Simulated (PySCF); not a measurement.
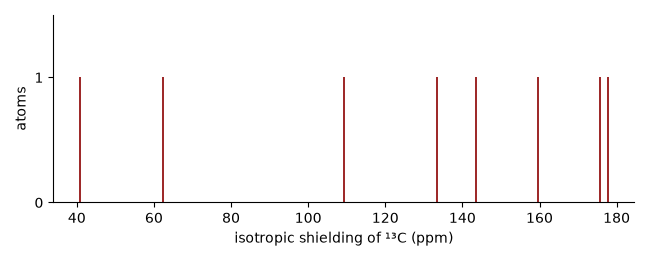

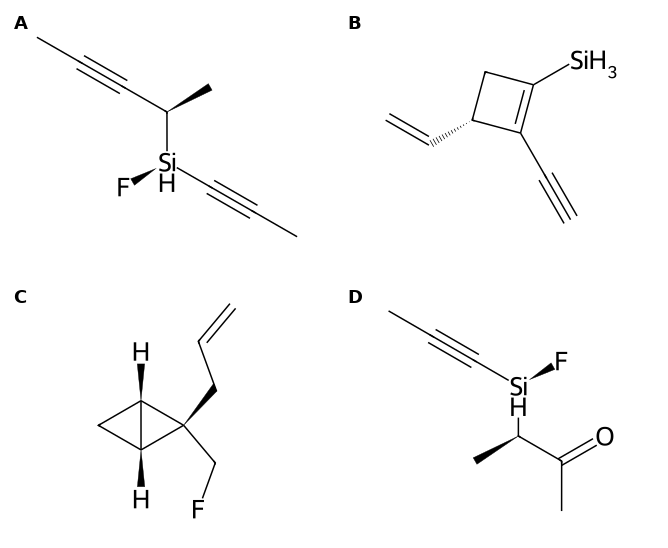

The sticks are computed shieldings of one of the molecules, for one fixed geometry (GFN2-xTB) with near-equal lines merged to their mean. Low shielding means a high chemical shift. Method: GIAO PBE0/pcSseg-1 NMR shielding, non-relativistic, gas phase (PySCF 2.14.0).

> Match the spectrum to a structure.

C, `C=CC[C@@]1(CF)[C@@H]2C[C@@H]21`. Its 8 C atoms give lines at 40.7, 62.2, 109.4, 133.4, 143.7, 159.5, 175.7, 177.7 ppm.

The geometry is semi-empirical. Around Si such bond lengths and angles can be off by a tenth of an ångström or more and by several degrees, and values that hang on the shape move with them.

Run times: 4 timed runs behind this (PBE0/pcSseg-1 NMR shielding; inputs of 19 to 21 atoms) took 73 s to 2.1 min of wall time each, on one thread of Arm Neoverse N1. The hosts were shared, so the times are rough.
